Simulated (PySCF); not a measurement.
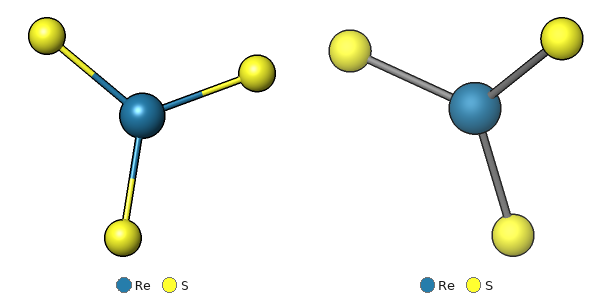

Both panels show the same species.

State: charge −1, singlet. The computed structure is the end point of a PBE/def2-SVPD with core potentials optimisation. Other spin states may lie lower.

> Give the formula.

ReS3(-), 4 atoms: 1 rhenium and 3 sulfur.

> How many bonds of each kind are drawn?

3 Re–S. Sticks follow a distance rule.

More results for the same structure follow; atom numbers are the same in all pictures, views and colours differ.

### Symmetry

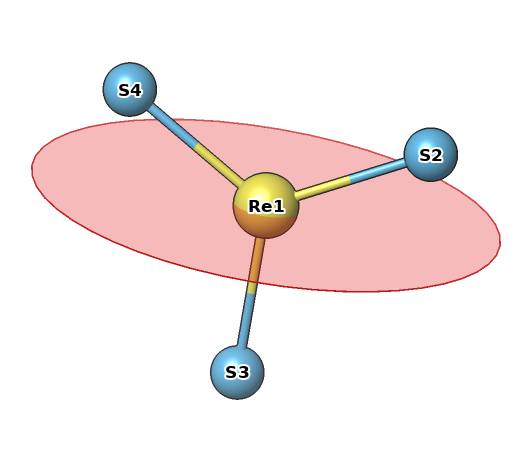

A disc through the centre of mass is drawn in. Distant atoms are faded towards the background colour.

> Is the plane of the disc a mirror plane of the structure?

No. The point group is D3h, with 1 C3 axis, 3 C2 axes, 1 S3 axis and 4 mirror planes, and this plane isn't one of its mirror planes.

### Thermal motion

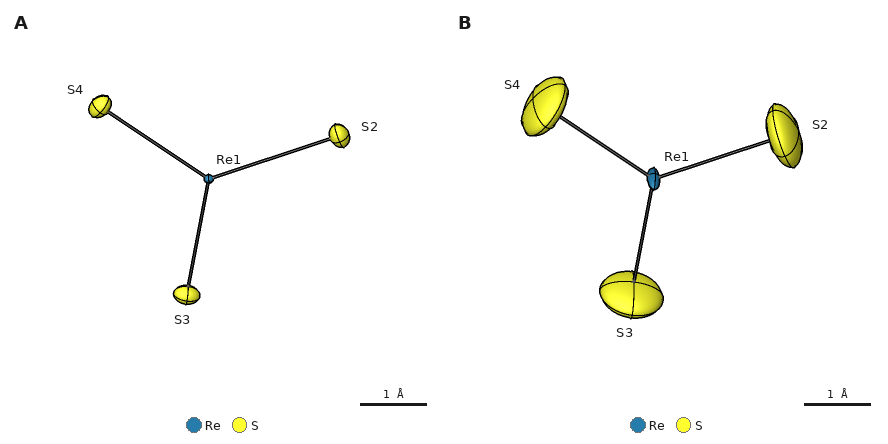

Displacement ellipsoids at the 50 % level, scaled by 3, from the internal vibrations of the free molecule (harmonic, no overall translation or rotation; no half-axis is drawn under 0.075 Å). Vibrations computed with RKS-based PBE, Re def2-SVPD with ECP60, S def2-SVPD; scalar-relativistic core potentials; density fitting (PySCF 2.14.0). One panel is for 0 K (zero-point motion alone), the other for 600 K.

> Which panel is for 600 K?

B.

> How much does the mean-square displacement of Re1 grow, and why?

U_eq goes from 0.00020 to 0.0016 Å², a factor of 8.2. Modes below kT (417 cm⁻¹ at 600 K) grow about in proportion to T, and the lowest lies at 80 cm⁻¹; the mean-square amplitude of a mode is its zero-point value times coth(ħω/2kT), which comes close to 1 only above about 3kT.

### Vibrations

Harmonic vibrations computed with RKS-based PBE, Re def2-SVPD with ECP60, S def2-SVPD; scalar-relativistic core potentials; density fitting (PySCF 2.14.0) at a stationary point of the same level.

> List the wavenumbers.

6 modes: 80, 148, 148, 489, 502, 502 cm⁻¹.

### Charges

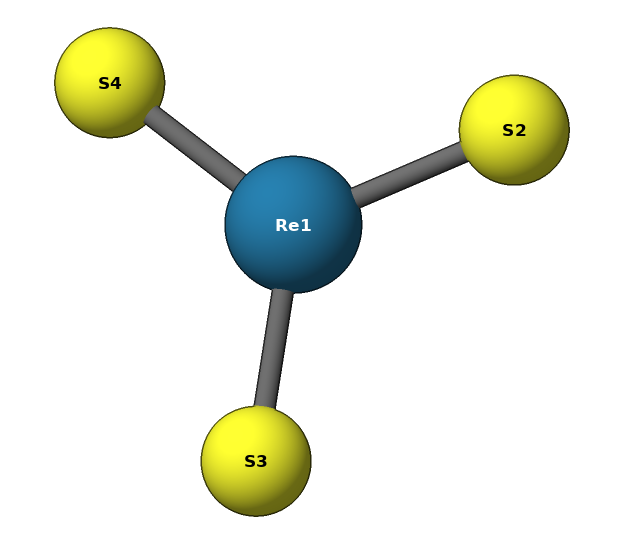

The questions are on atomic polar tensor charges. Properties computed with RKS-based PBE, Re def2-SVPD with ECP60, S def2-SVPD; scalar-relativistic core potentials; density fitting (PySCF 2.14.0).

List the atomic polar tensor charges.

| atom | value (e) |
| --- | --- |
| Re1 | 0.60 |
| S2 | −0.53 |
| S3 | −0.53 |
| S4 | −0.53 |

Cost: the PySCF run behind this (4 atoms in its input) took 18 s of wall time on 4 threads (processor not recorded).
